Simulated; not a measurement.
# Calculations on Si2NH7 and related structures

Part 1: Relaxation

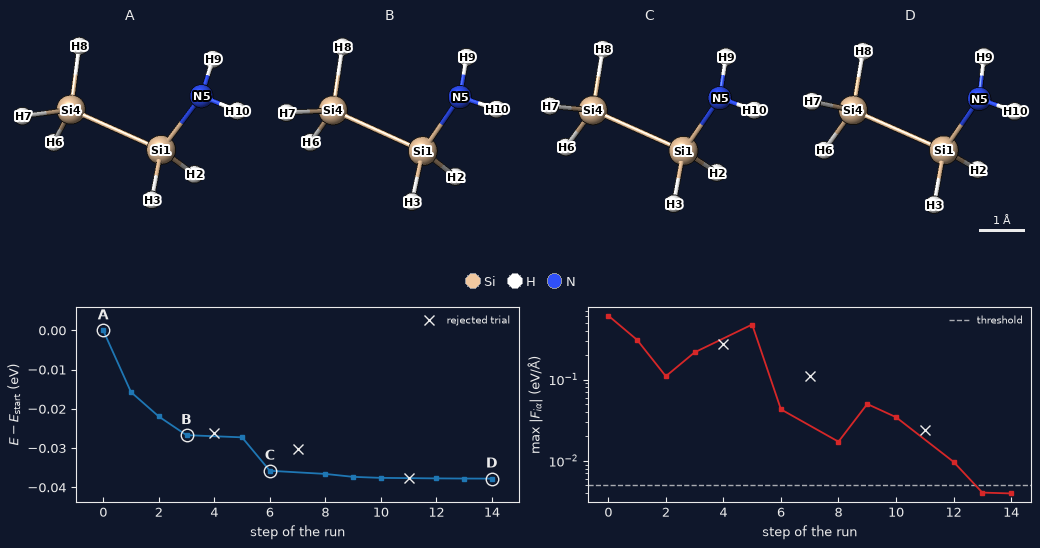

Frames of a relaxation of Si$_{2}$NH$_{7}$, marked on the history of the run. Style: ball-and-stick. Shown at a tilt.

It is one of the separated products of a reaction.

The calculation used RKS PBE0-D4/def2-TZVP. (force threshold 0.005 eV/Å; at most 200 steps)

Question: What happens along the run?

Answer: Over 11 accepted moves (14 points after the start) the energy falls by 0.038 eV. Largest force component: 0.61 eV/Å at the start, 0.004 eV/Å at the end. The line search rejected the trial steps at points 4, 7, 11 of the run, counted from 0. The largest move after the best rigid fit is that of H7, 0.41 Å. By element the largest moves are H 0.41 Å, Si 0.09 Å, N 0.09 Å. Some distances before and after: Si1–N5 1.752 → 1.724 Å, Si4–H7 1.482 → 1.488 Å, Si1–Si4 2.347 → 2.341 Å. Bond angles that change, for instance: Si1–N5–H9 116.0° → 119.7°, Si1–Si4–H6 107.2° → 110.4°, H2–Si1–N5 113.0° → 115.6°. Among other motions, groups turn about Si1–Si4 by about 20°. From step 0 to 3: H9 moves most (0.16 Å), energy −0.027 eV. From step 3 to 6: H atoms move most (0.19 Å), energy −0.009 eV. From step 6 to 14: H8 moves most (0.13 Å), energy −0.002 eV.

```json
{"step": "0", "E − E(0), eV": "0.0000", "largest force component, eV/Å": "0.6097", "note": ""}
{"step": "1", "E − E(0), eV": "-0.0157", "largest force component, eV/Å": "0.3071", "note": ""}
{"step": "2", "E − E(0), eV": "-0.0219", "largest force component, eV/Å": "0.1096", "note": ""}
{"step": "3", "E − E(0), eV": "-0.0267", "largest force component, eV/Å": "0.2156", "note": ""}
{"step": "4", "E − E(0), eV": "-0.0261", "largest force component, eV/Å": "0.2748", "note": "rejected"}
{"step": "5", "E − E(0), eV": "-0.0272", "largest force component, eV/Å": "0.4743", "note": ""}
{"step": "6", "E − E(0), eV": "-0.0358", "largest force component, eV/Å": "0.0430", "note": ""}
{"step": "7", "E − E(0), eV": "-0.0301", "largest force component, eV/Å": "0.1093", "note": "rejected"}
{"step": "8", "E − E(0), eV": "-0.0366", "largest force component, eV/Å": "0.0172", "note": ""}
{"step": "9", "E − E(0), eV": "-0.0373", "largest force component, eV/Å": "0.0500", "note": ""}
{"step": "10", "E − E(0), eV": "-0.0376", "largest force component, eV/Å": "0.0344", "note": ""}
{"step": "11", "E − E(0), eV": "-0.0375", "largest force component, eV/Å": "0.0242", "note": "rejected"}
{"step": "12", "E − E(0), eV": "-0.0377", "largest force component, eV/Å": "0.0097", "note": ""}
{"step": "13", "E − E(0), eV": "-0.0377", "largest force component, eV/Å": "0.0041", "note": ""}
{"step": "14", "E − E(0), eV": "-0.0378", "largest force component, eV/Å": "0.0040", "note": ""}
```

Part 2: Relaxation

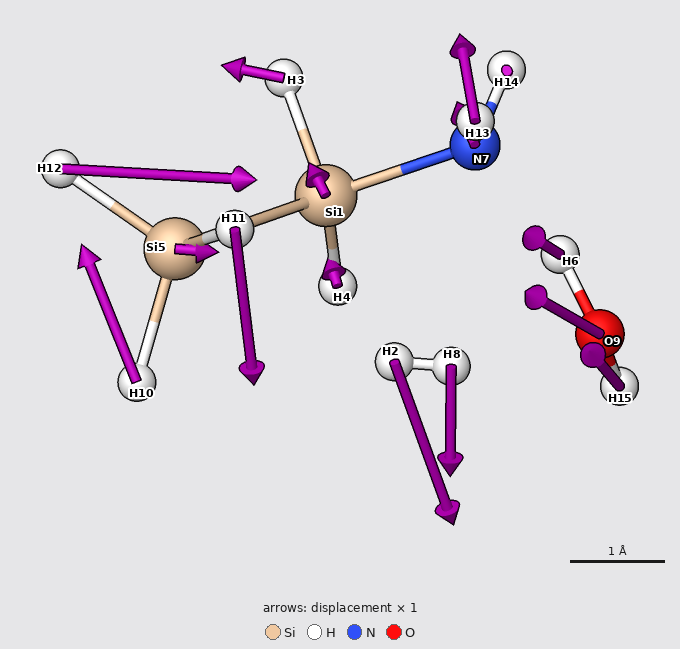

This is a relaxation of Si$_{2}$NH$_{11}$O (started from a transition state, displaced along its imaginary mode). The starting structure is drawn; purple arrows show the displacements, at their true length. The two geometries are superimposed by the best rigid fit.

Style: ball-and-stick. Shown at a tilt.

Method: RKS PBE0-D4/def2-TZVP. Set-up: force threshold 0.005 eV/Å; at most 200 steps.

**Atoms of which element are displaced furthest, and by how much?**

Hydrogen: up to 2.49 Å, against 1.63 Å for oxygen.

**What happened in the run?**

Over 86 accepted moves (97 points after the start) the energy falls by 1.715 eV. The largest force component goes from 8.8 to 0.0018 eV/Å. The line search rejected the trial steps at points 11, 14, 47, 57, 65, 67, 69, 71 and more of the run, counted from 0. The atom that moves furthest after the best rigid fit is H12 (2.49 Å). Largest moves by element: H 2.49 Å, O 1.63 Å, N 0.68 Å, Si 0.49 Å. Near-neighbour distances that change, for instance: Si1–H2 2.168 → 4.187 Å, H6–N7 1.480 → 1.944 Å, H2–H8 0.611 → 0.747 Å, Si1–N7 1.788 → 1.752 Å. Among the angles between lasting bonds that change: H3–Si1–N7 99.2° → 113.0°, H6–O9–H15 119.0° → 106.2°, H4–Si1–N7 112.3° → 105.9°. Among other motions, groups turn about Si1–Si5 by about 100°, Si1–N7 by about 40°.

Part 3: Reaction

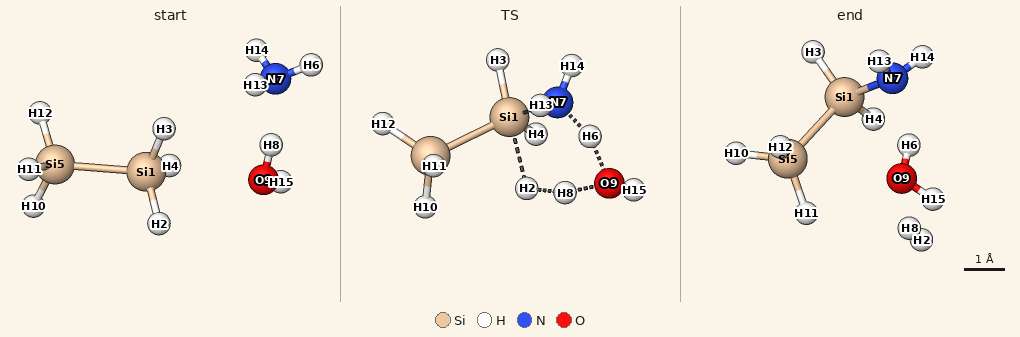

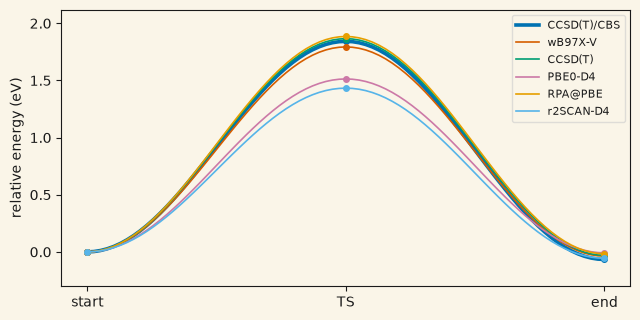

A reaction step of Si$_{2}$NH$_{11}$O, with its energy diagram. The picture is a ball-and-stick view, seen face on. Dashed sticks mark bonds that form or break.

Stationary points at PBE0-D4/def2-TZVP, single-point energies with CCSD(T)/CBS, wB97X-V, CCSD(T), PBE0-D4, RPA@PBE, r2SCAN-D4 (def2-TZVPP where no basis is named). The energies are electronic, without zero-point or thermal terms, and both ends are the minima reached downhill from the saddle, with any fragments still in contact. CCSD(T)/CBS stands for a frozen-core estimate: MP2 correlation extrapolated from def2-TZVPP and def2-QZVPP, CCSD(T) minus MP2 from the smaller set.

Question: Describe the step and its energetics.

Answer: Counted by bonded pieces, the start holds H₂O + NH₃ + Si₂H₆ and the end holds H₂ + H₂O + Si₂H₇N. From the start over the saddle to the end, bonds form: Si1–N7 (4.34 → 1.86 → 1.75 Å), H2–H8 (3.50 → 1.02 → 0.75 Å), H6–O9 (3.50 → 1.30 → 0.97 Å). Bonds break: Si1–H2 (1.48 → 1.96 → 4.19 Å), H6–N7 (1.01 → 1.20 → 1.94 Å), H8–O9 (0.98 → 1.23 → 2.75 Å). The saddle has one imaginary mode, 1407i cm⁻¹. With CCSD(T)/CBS the barrier is 1.84 eV from the start and 1.91 eV from the end, and the end lies 0.07 eV below the start.

| level | barrier from the start (eV) | barrier from the end (eV) | the end less the start (eV) |
| --- | --- | --- | --- |
| CCSD(T)/CBS | 1.84 | 1.91 | −0.07 |
| wB97X-V | 1.79 | 1.83 | −0.04 |
| CCSD(T) | 1.87 | 1.90 | −0.03 |
| PBE0-D4 | 1.51 | 1.52 | −0.01 |
| RPA@PBE | 1.88 | 1.90 | −0.02 |
| r2SCAN-D4 | 1.43 | 1.49 | −0.06 |

Against CCSD(T)/CBS, CCSD(T) comes closest on the barrier from the start (+0.02 eV) and r2SCAN-D4 misses most (−0.41 eV).

Timing: 20 of the runs behind this (inputs of 10 to 15 atoms) took 1.8 s to 2.5 min of wall time each (median 4.2 s), on 8 threads of Arm Neoverse V2. Among them: PBE0-D4/def2-TZVPP (3 runs), 1.8 to 1.9 s each; r2SCAN-D4/def2-TZVPP (3 runs), 2 to 2.4 s each; wB97X-V/def2-TZVPP (3 runs), 4 to 4.5 s each; PBE0-D4/def2-TZVP vibrational analysis (3 runs), 86 to 98 s each; CCSD(T)/def2-TZVPP (3 runs), 2.2 min each; PBE0-D4/def2-TZVP, 2.5 min. Launch command: `dft run in.yaml --threads 8 --pin off --events-out ev --progress --plain --max-ram 19148MiB`. The times give a sense of scale, and aren't a controlled comparison. The hosts were shared with other jobs. The program was a development build.
